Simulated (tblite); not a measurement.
**Geometry relaxation, with input and output: C₇H₁₄Si**

System: C₇H₁₄Si, SMILES C=C1CCCC[C@@H]1[SiH3].
Method: GFN2-xTB geometry optimisation, gas phase (tblite 0.8.0).

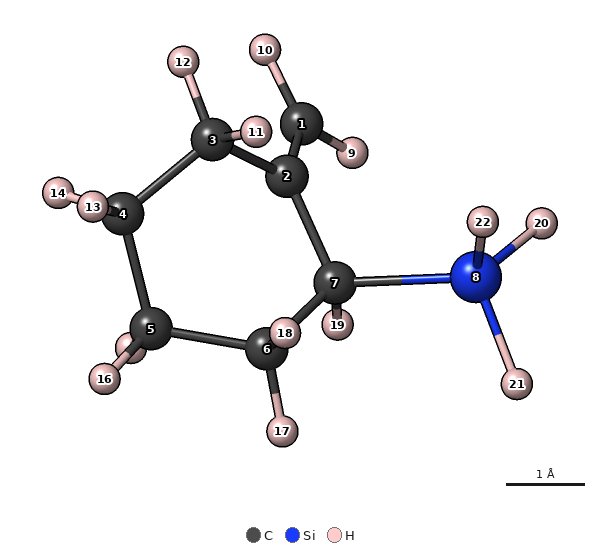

*The input geometry (ball-and-stick view, seen at a tilt; atoms are numbered from 1 in the order of the input).*

Bond lengths as drawn: C–C 1.34 to 1.55 Å, C–H 1.08 to 1.11 Å, C–Si 1.91 Å and H–Si 1.49 Å.

Summary:

| quantity | value |
| --- | --- |
| outcome | converged |
| total energy | −648.7564 eV |
| hardware | 1 CPU thread, shared host |
| wall time | 0.63 s |
| peak memory | 0.18 GiB |

The input:
```
{"job": {"xc": "GFN2-xTB", "basis": "xTB", "kind": "relax"}, "charge": 0, "multiplicity": 1}
C     -0.528300     2.129300     0.892600
C     -0.258900     1.027300     0.180400
C      0.644000     1.057200    -1.022800
C      1.908000     0.249800    -0.806400
C      1.710900    -0.969400     0.129700
C      0.260900    -1.460000     0.118500
C     -0.716400    -0.364600     0.618800
Si    -2.525000    -0.757200     0.154300
H     -1.138500     2.094800     1.794900
H     -0.170500     3.105900     0.594400
H      0.077600     0.649500    -1.882000
H      0.902400     2.082900    -1.303100
H      2.280200    -0.092800    -1.761700
H      2.697500     0.881200    -0.377200
H      1.993800    -0.686300     1.148500
H      2.384700    -1.774000    -0.170400
H      0.182800    -2.345800     0.761600
H      0.007700    -1.790500    -0.896200
H     -0.689400    -0.393800     1.727000
H     -3.451900     0.227700     0.771200
H     -2.889900    -2.109700     0.653900
H     -2.692100    -0.742000    -1.327000
```

The first line tells a small driver script what to run in tblite; the rest is the geometry in Å.

Launch command:
```bash
OMP_NUM_THREADS=1 python <driver script> task.json out
```

What the program printed:
```
step      E/eV     max force
  0    -648.62983    0.984
  1    -648.67277    0.604
  2    -648.68771    0.386
  3    -648.69781    0.297
  4    -648.70731    0.281
  5    -648.71361    0.146
  6    -648.71798    0.171
  7    -648.72167    0.132
  8    -648.72499    0.151
  9    -648.72797    0.124
 10    -648.73095    0.143
 11    -648.73394    0.124
 12    -648.73676    0.131
 13    -648.73933    0.126
 14    -648.74175    0.149
 15    -648.74402    0.152
 16    -648.74576    0.085
 17    -648.74686    0.071
 18    -648.74763    0.067
 19    -648.74839    0.074
 20    -648.74914    0.057
 21    -648.74978    0.049
 22    -648.75030    0.047
 23    -648.75073    0.041
 24    -648.75109    0.037
 25    -648.75109    0.037
 26    -648.75125    0.033
 27    -648.75152    0.038
 28    -648.75163    0.052
 29    -648.75181    0.033
 30    -648.75197    0.028
 31    -648.75210    0.028
 32    -648.75227    0.031
 33    -648.75244    0.035
 34    -648.75262    0.031
 35    -648.75281    0.028
 36    -648.75301    0.030
 37    -648.75317    0.031
 38    -648.75330    0.022
 39    -648.75340    0.024
 40    -648.75352    0.022
 41    -648.75365    0.030
 42    -648.75376    0.030
 43    -648.75386    0.023
 44    -648.75396    0.029
 45    -648.75408    0.029
 46    -648.75419    0.029
 47    -648.75429    0.031
 48    -648.75438    0.027
 49    -648.75448    0.030
 50    -648.75457    0.028
 51    -648.75464    0.017
 52    -648.75468    0.011
 53    -648.75471    0.011
 54    -648.75473    0.015
 55    -648.75477    0.015
 56    -648.75482    0.018
 57    -648.75487    0.019
 58    -648.75491    0.015
 59    -648.75495    0.015
 60    -648.75499    0.018
 61    -648.75505    0.021
 62    -648.75511    0.020
 63    -648.75517    0.018
 64    -648.75522    0.020
 65    -648.75527    0.018
 66    -648.75534    0.025
 67    -648.75543    0.031
 68    -648.75552    0.026
 69    -648.75560    0.026
 70    -648.75567    0.022
 71    -648.75575    0.022
 72    -648.75582    0.021
 73    -648.75588    0.018
 74    -648.75592    0.019
 75    -648.75597    0.019
 76    -648.75604    0.024
 77    -648.75611    0.020
 78    -648.75617    0.016
 79    -648.75621    0.012
 80    -648.75623    0.012
 81    -648.75626    0.012
 82    -648.75628    0.009
 83    -648.75630    0.007
 84    -648.75631    0.007
 85    -648.75632    0.007
 86    -648.75633    0.008
 87    -648.75634    0.007
 88    -648.75635    0.005
 89    -648.75636    0.005
 90    -648.75637    0.008
 91    -648.75638    0.009
 92    -648.75639    0.008
 93    -648.75640    0.007
 94    -648.75640    0.007
 95    -648.75641    0.006
 96    -648.75641    0.005
 97    -648.75642    0.005
 98    -648.75642    0.005
 99    -648.75643    0.005
100    -648.75643    0.005
101    -648.75643    0.004
```

Trajectory as extended XYZ (Å, eV, eV/Å), 10 of the 12 frames kept, from step=0 to step=101:
```
22
Properties=species:S:1:pos:R:3:forces:R:3 step=0 energy=-648.62983
C    -0.5283    2.1293    0.8926   -0.0780  -0.6570  -0.2160
C    -0.2589    1.0273    0.1804    0.0490   0.0830   0.7850
C     0.6440    1.0572   -1.0228   -0.8970   0.1040  -0.3910
C     1.9080    0.2498   -0.8064    0.5500  -0.4350   0.5630
C     1.7109   -0.9694    0.1297   -0.1170   0.3950  -0.0520
C     0.2609   -1.4600    0.1185   -0.0700   0.1060  -0.0400
C    -0.7164   -0.3646    0.6188    0.5830   0.2270   0.1500
Si   -2.5250   -0.7572    0.1543   -0.4740  -0.0060  -0.2770
H    -1.1385    2.0948    1.7949    0.2020  -0.0020  -0.3590
H    -0.1705    3.1059    0.5944   -0.0710  -0.1910   0.0270
H     0.0776    0.6495   -1.8820    0.1620  -0.0350   0.2860
H     0.9024    2.0829   -1.3031   -0.0450  -0.0230   0.1740
H     2.2802   -0.0928   -1.7617    0.0780  -0.1240  -0.3580
H     2.6975    0.8812   -0.3772   -0.1970  -0.0250  -0.0250
H     1.9938   -0.6863    1.1485   -0.1560   0.0090  -0.0170
H     2.3847   -1.7740   -0.1704   -0.0530  -0.0150  -0.0420
H     0.1828   -2.3458    0.7616   -0.0820   0.1720  -0.0590
H     0.0077   -1.7905   -0.8962   -0.0070   0.1660   0.0780
H    -0.6894   -0.3938    1.7270    0.0760   0.1480  -0.3590
H    -3.4519    0.2277    0.7712    0.3100  -0.2300  -0.1760
H    -2.8899   -2.1097    0.6539    0.1580   0.3190  -0.1170
H    -2.6921   -0.7420   -1.3270    0.0790   0.0150   0.4250
22
Properties=species:S:1:pos:R:3:forces:R:3 step=9 energy=-648.72797
C    -0.5326    2.0983    0.8896   -0.0140   0.0180  -0.0400
C    -0.2375    1.0032    0.2044    0.0230   0.0160   0.1120
C     0.6225    1.0358   -1.0208   -0.0430   0.0120   0.0710
C     1.9181    0.2348   -0.8069   -0.0830   0.0450  -0.0330
C     1.7032   -0.9571    0.1318    0.0100  -0.0440   0.0180
C     0.2573   -1.4442    0.1080    0.0090   0.0080   0.0180
C    -0.6879   -0.3590    0.6328   -0.0840  -0.0320   0.0010
Si   -2.5007   -0.7376    0.1415   -0.1000  -0.0090  -0.0220
H    -1.1403    2.0692    1.7801    0.0310   0.0040  -0.0290
H    -0.1835    3.0675    0.5746   -0.0450   0.0200   0.0340
H     0.0588    0.6065   -1.8510   -0.0170  -0.0280  -0.0490
H     0.8658    2.0700   -1.2664   -0.0040  -0.0090  -0.1120
H     2.2834   -0.1070   -1.7779    0.0080  -0.0050   0.0280
H     2.6765    0.8928   -0.3807    0.0360  -0.0110  -0.0110
H     1.9525   -0.6697    1.1559   -0.0010   0.0100   0.0000
H     2.3671   -1.7733   -0.1592    0.0410  -0.0110   0.0590
H     0.1602   -2.3238    0.7485    0.0010  -0.0660  -0.1050
H    -0.0033   -1.7389   -0.9121   -0.0070   0.0210   0.0360
H    -0.6634   -0.3752    1.7281    0.0490  -0.0390   0.0210
H    -3.4089    0.2321    0.7546    0.0600   0.0360  -0.0220
H    -2.8463   -2.0752    0.6395    0.0570   0.0240  -0.0170
H    -2.6715   -0.7298   -1.3154    0.0730   0.0390   0.0420
22
Properties=species:S:1:pos:R:3:forces:R:3 step=18 energy=-648.74763
C    -0.5467    2.0964    0.8916    0.0090   0.0140   0.0120
C    -0.2338    0.9970    0.2225    0.0030  -0.0030   0.0370
C     0.6032    1.0156   -1.0195   -0.0250   0.0080   0.0090
C     1.9072    0.2276   -0.8064   -0.0300   0.0310  -0.0110
C     1.6983   -0.9561    0.1466    0.0260  -0.0070  -0.0160
C     0.2553   -1.4468    0.0987    0.0100   0.0070  -0.0110
C    -0.6752   -0.3676    0.6573   -0.0480  -0.0210  -0.0050
Si   -2.4842   -0.7165    0.1457   -0.0120  -0.0070   0.0010
H    -1.1432    2.0657    1.7882    0.0000  -0.0170   0.0150
H    -0.2201    3.0717    0.5743   -0.0050   0.0180  -0.0290
H     0.0299    0.5605   -1.8312   -0.0090  -0.0400   0.0020
H     0.8278    2.0423   -1.3118    0.0230   0.0030  -0.0050
H     2.2717   -0.1209   -1.7756   -0.0110  -0.0240   0.0280
H     2.6681    0.8911   -0.3911   -0.0040   0.0010  -0.0080
H     1.9270   -0.6477    1.1699   -0.0260   0.0010   0.0000
H     2.3794   -1.7672   -0.1126    0.0500  -0.0260  -0.0100
H     0.1472   -2.3639    0.6821    0.0070   0.0220   0.0090
H    -0.0129   -1.6887   -0.9323    0.0550   0.0000  -0.0210
H    -0.6337   -0.4042    1.7513    0.0240   0.0100   0.0000
H    -3.3673    0.2847    0.7407    0.0000  -0.0240   0.0000
H    -2.8015   -2.0661    0.6251   -0.0560   0.0340  -0.0120
H    -2.6067   -0.6873   -1.3145    0.0170   0.0190   0.0160
22
Properties=species:S:1:pos:R:3:forces:R:3 step=36 energy=-648.75301
C    -0.5459    2.0892    0.8958   -0.0080   0.0030   0.0010
C    -0.2360    0.9887    0.2281    0.0080  -0.0220  -0.0100
C     0.5919    1.0063   -1.0195    0.0160  -0.0110  -0.0170
C     1.9035    0.2301   -0.8075    0.0090   0.0010  -0.0110
C     1.7075   -0.9502    0.1523    0.0050   0.0190   0.0050
C     0.2673   -1.4494    0.0977   -0.0020  -0.0090  -0.0040
C    -0.6719   -0.3787    0.6615   -0.0170  -0.0240  -0.0030
Si   -2.4854   -0.7068    0.1449    0.0100  -0.0010   0.0120
H    -1.1343    2.0571    1.7971   -0.0060   0.0100   0.0240
H    -0.2290    3.0627    0.5640    0.0000   0.0270   0.0080
H     0.0199    0.5352   -1.8235   -0.0090  -0.0020   0.0070
H     0.8090    2.0319   -1.3218    0.0050  -0.0090  -0.0080
H     2.2654   -0.1291   -1.7730   -0.0140  -0.0020  -0.0140
H     2.6646    0.9017   -0.4056   -0.0170  -0.0040   0.0110
H     1.9250   -0.6324    1.1743   -0.0020   0.0040   0.0250
H     2.4001   -1.7563   -0.0978    0.0050   0.0090  -0.0060
H     0.1610   -2.3692    0.6760    0.0060  -0.0030   0.0090
H     0.0124   -1.6861   -0.9376    0.0000  -0.0100  -0.0100
H    -0.6229   -0.4181    1.7552   -0.0050   0.0000  -0.0060
H    -3.3633    0.2925    0.7490    0.0080   0.0170  -0.0020
H    -2.8620   -2.0461    0.6046    0.0040  -0.0070  -0.0060
H    -2.5874   -0.6535   -1.3150    0.0030   0.0140  -0.0060
22
Properties=species:S:1:pos:R:3:forces:R:3 step=45 energy=-648.75408
C    -0.5454    2.0825    0.8983    0.0000   0.0080   0.0120
C    -0.2383    0.9825    0.2280    0.0080  -0.0180  -0.0020
C     0.5852    1.0005   -1.0226    0.0100  -0.0040  -0.0110
C     1.8999    0.2310   -0.8105    0.0080   0.0010  -0.0040
C     1.7107   -0.9443    0.1559    0.0050   0.0070   0.0000
C     0.2741   -1.4553    0.1014    0.0000  -0.0050  -0.0050
C    -0.6722   -0.3870    0.6598   -0.0070  -0.0180   0.0050
Si   -2.4877   -0.7020    0.1417    0.0150   0.0060  -0.0020
H    -1.1277    2.0528    1.8037   -0.0130  -0.0140   0.0220
H    -0.2296    3.0574    0.5694    0.0080   0.0170  -0.0130
H     0.0119    0.5248   -1.8228   -0.0050  -0.0030   0.0040
H     0.8013    2.0245   -1.3298   -0.0160   0.0080  -0.0040
H     2.2601   -0.1302   -1.7761   -0.0060  -0.0060   0.0000
H     2.6582    0.9070   -0.4112   -0.0070   0.0020  -0.0020
H     1.9236   -0.6199    1.1772   -0.0040   0.0060   0.0090
H     2.4120   -1.7439   -0.0899   -0.0010  -0.0110   0.0030
H     0.1774   -2.3734    0.6845   -0.0120   0.0080   0.0100
H     0.0227   -1.7005   -0.9327   -0.0050   0.0000  -0.0080
H    -0.6277   -0.4269    1.7534    0.0030   0.0070   0.0070
H    -3.3492    0.3089    0.7523    0.0060  -0.0050  -0.0010
H    -2.8837   -2.0415    0.5867    0.0160   0.0130  -0.0080
H    -2.5860   -0.6276   -1.3175   -0.0020   0.0010  -0.0100
22
Properties=species:S:1:pos:R:3:forces:R:3 step=55 energy=-648.75477
C    -0.5428    2.0770    0.9043    0.0000   0.0090   0.0030
C    -0.2367    0.9789    0.2302   -0.0010  -0.0050   0.0080
C     0.5787    0.9956   -1.0252   -0.0030   0.0010   0.0000
C     1.8961    0.2306   -0.8141    0.0010  -0.0010   0.0000
C     1.7118   -0.9404    0.1590    0.0040   0.0010   0.0020
C     0.2777   -1.4587    0.1052    0.0050  -0.0020   0.0000
C    -0.6696   -0.3906    0.6607   -0.0090  -0.0120   0.0020
Si   -2.4824   -0.6932    0.1326   -0.0140  -0.0040  -0.0030
H    -1.1213    2.0427    1.8126    0.0020  -0.0050   0.0080
H    -0.2320    3.0534    0.5743    0.0060   0.0130  -0.0030
H     0.0019    0.5130   -1.8185   -0.0030  -0.0040  -0.0050
H     0.7859    2.0195   -1.3385    0.0050   0.0040  -0.0060
H     2.2542   -0.1355   -1.7785   -0.0010  -0.0020  -0.0020
H     2.6522    0.9113   -0.4194    0.0050  -0.0020  -0.0040
H     1.9190   -0.6083    1.1793    0.0040   0.0050   0.0010
H     2.4180   -1.7382   -0.0794   -0.0010  -0.0020  -0.0010
H     0.1818   -2.3733    0.6939    0.0010   0.0020  -0.0010
H     0.0275   -1.7099   -0.9281   -0.0050   0.0030   0.0020
H    -0.6288   -0.4313    1.7544   -0.0030   0.0060   0.0040
H    -3.3356    0.3188    0.7530   -0.0030  -0.0080  -0.0060
H    -2.8819   -2.0343    0.5678    0.0040   0.0030  -0.0080
H    -2.5842   -0.6077   -1.3265    0.0070   0.0020   0.0080
22
Properties=species:S:1:pos:R:3:forces:R:3 step=64 energy=-648.75522
C    -0.5370    2.0758    0.9117    0.0100   0.0020   0.0030
C    -0.2360    0.9785    0.2340    0.0010  -0.0030   0.0000
C     0.5727    0.9910   -1.0263   -0.0020   0.0050  -0.0060
C     1.8925    0.2285   -0.8191   -0.0040  -0.0020  -0.0010
C     1.7126   -0.9359    0.1623   -0.0020  -0.0010   0.0000
C     0.2788   -1.4570    0.1128    0.0040  -0.0060   0.0010
C    -0.6710   -0.3898    0.6660   -0.0010  -0.0080  -0.0030
Si   -2.4806   -0.6905    0.1255   -0.0060  -0.0050  -0.0070
H    -1.1066    2.0360    1.8256   -0.0020   0.0120  -0.0030
H    -0.2293    3.0535    0.5822    0.0060   0.0060   0.0020
H    -0.0065    0.5032   -1.8146   -0.0100  -0.0060   0.0000
H     0.7768    2.0126   -1.3488    0.0050   0.0160   0.0100
H     2.2443   -0.1440   -1.7834   -0.0030  -0.0010  -0.0010
H     2.6519    0.9114   -0.4341   -0.0030  -0.0020  -0.0020
H     1.9220   -0.5950    1.1793   -0.0060  -0.0060   0.0000
H     2.4191   -1.7349   -0.0715   -0.0010   0.0040  -0.0010
H     0.1865   -2.3720    0.7010   -0.0030   0.0040   0.0140
H     0.0260   -1.7097   -0.9196    0.0080   0.0000   0.0010
H    -0.6377   -0.4286    1.7600    0.0100   0.0000  -0.0010
H    -3.3416    0.3144    0.7464    0.0000  -0.0110   0.0000
H    -2.8770   -2.0379    0.5429   -0.0020   0.0030  -0.0030
H    -2.5702   -0.5904   -1.3331    0.0020   0.0000  -0.0020
22
Properties=species:S:1:pos:R:3:forces:R:3 step=82 energy=-648.75628
C    -0.5110    2.0782    0.9304   -0.0020   0.0000   0.0000
C    -0.2352    0.9791    0.2449    0.0030  -0.0010  -0.0020
C     0.5563    0.9894   -1.0262    0.0060  -0.0030  -0.0050
C     1.8761    0.2228   -0.8341    0.0050  -0.0050   0.0040
C     1.7102   -0.9252    0.1686    0.0000  -0.0020   0.0010
C     0.2805   -1.4577    0.1345    0.0050   0.0020  -0.0010
C    -0.6764   -0.3881    0.6734    0.0030  -0.0020   0.0010
Si   -2.4751   -0.6933    0.1002   -0.0040  -0.0050  -0.0040
H    -1.0704    2.0480    1.8508    0.0000  -0.0030   0.0050
H    -0.1924    3.0517    0.5979   -0.0010   0.0030   0.0010
H    -0.0350    0.5018   -1.8055   -0.0050  -0.0010  -0.0040
H     0.7591    2.0107   -1.3508    0.0030   0.0040   0.0030
H     2.2072   -0.1672   -1.7989   -0.0030   0.0000   0.0010
H     2.6464    0.9068   -0.4740    0.0040   0.0000  -0.0030
H     1.9214   -0.5656    1.1788   -0.0030   0.0000  -0.0030
H     2.4222   -1.7222   -0.0556   -0.0020   0.0030   0.0010
H     0.1962   -2.3624    0.7402    0.0000   0.0080  -0.0020
H     0.0274   -1.7301   -0.8929    0.0020  -0.0020   0.0030
H    -0.6571   -0.4253    1.7674   -0.0020   0.0030   0.0050
H    -3.3595    0.2827    0.7334    0.0020  -0.0010  -0.0030
H    -2.8629   -2.0556    0.4738   -0.0010  -0.0020   0.0030
H    -2.5383   -0.5590   -1.3571   -0.0080   0.0030  -0.0010
22
Properties=species:S:1:pos:R:3:forces:R:3 step=91 energy=-648.75638
C    -0.5089    2.0779    0.9321    0.0000   0.0010   0.0030
C    -0.2351    0.9793    0.2451    0.0050   0.0020   0.0010
C     0.5561    0.9901   -1.0262    0.0040   0.0000  -0.0030
C     1.8754    0.2217   -0.8363    0.0020  -0.0070   0.0040
C     1.7102   -0.9236    0.1694    0.0000  -0.0040   0.0030
C     0.2809   -1.4571    0.1370    0.0040  -0.0010   0.0000
C    -0.6776   -0.3876    0.6731    0.0030   0.0000  -0.0020
Si   -2.4749   -0.6954    0.0966   -0.0080   0.0010  -0.0030
H    -1.0658    2.0466    1.8540   -0.0040  -0.0010   0.0020
H    -0.1900    3.0517    0.6007   -0.0010   0.0000   0.0010
H    -0.0367    0.5049   -1.8059   -0.0010   0.0000  -0.0060
H     0.7603    2.0119   -1.3483    0.0000   0.0050  -0.0020
H     2.2027   -0.1712   -1.8012   -0.0030   0.0000   0.0010
H     2.6485    0.9049   -0.4802    0.0000   0.0000  -0.0030
H     1.9212   -0.5614    1.1787    0.0000   0.0020  -0.0020
H     2.4223   -1.7210   -0.0528    0.0000   0.0030   0.0010
H     0.1977   -2.3598    0.7457    0.0000   0.0020  -0.0020
H     0.0281   -1.7331   -0.8895    0.0020  -0.0010   0.0020
H    -0.6616   -0.4234    1.7674    0.0010  -0.0010   0.0000
H    -3.3597    0.2791    0.7311   -0.0030   0.0010   0.0030
H    -2.8607   -2.0588    0.4691    0.0010   0.0020  -0.0010
H    -2.5429   -0.5563   -1.3603    0.0010  -0.0030   0.0020
22
Properties=species:S:1:pos:R:3:forces:R:3 step=101 energy=-648.75643
C    -0.5075    2.0770    0.9343   -0.0030   0.0000  -0.0010
C    -0.2345    0.9797    0.2448    0.0030   0.0020   0.0010
C     0.5568    0.9913   -1.0266    0.0000   0.0000   0.0000
C     1.8749    0.2202   -0.8382   -0.0010  -0.0020   0.0010
C     1.7104   -0.9220    0.1708   -0.0010  -0.0020   0.0010
C     0.2818   -1.4571    0.1384   -0.0020   0.0000   0.0000
C    -0.6782   -0.3873    0.6716    0.0000   0.0020  -0.0010
Si   -2.4759   -0.6949    0.0947   -0.0010  -0.0020  -0.0010
H    -1.0651    2.0436    1.8558   -0.0010  -0.0010   0.0000
H    -0.1890    3.0518    0.6052    0.0020  -0.0020   0.0000
H    -0.0370    0.5085   -1.8073   -0.0010  -0.0020   0.0000
H     0.7626    2.0132   -1.3477    0.0000   0.0020   0.0030
H     2.1980   -0.1763   -1.8030    0.0000   0.0000   0.0010
H     2.6507    0.9025   -0.4866    0.0000  -0.0010  -0.0020
H     1.9205   -0.5569    1.1792   -0.0010   0.0030  -0.0010
H     2.4236   -1.7190   -0.0490    0.0010   0.0000   0.0010
H     0.1985   -2.3583    0.7490    0.0010  -0.0010  -0.0010
H     0.0307   -1.7358   -0.8878   -0.0020   0.0020  -0.0010
H    -0.6641   -0.4228    1.7660    0.0010  -0.0010  -0.0010
H    -3.3622    0.2772    0.7317    0.0020  -0.0010  -0.0010
H    -2.8596   -2.0591    0.4660   -0.0010   0.0000   0.0010
H    -2.5457   -0.5563   -1.3620    0.0020   0.0010   0.0020
```

Hardware used: one thread of Arm Neoverse V2. The machine was shared with other jobs.
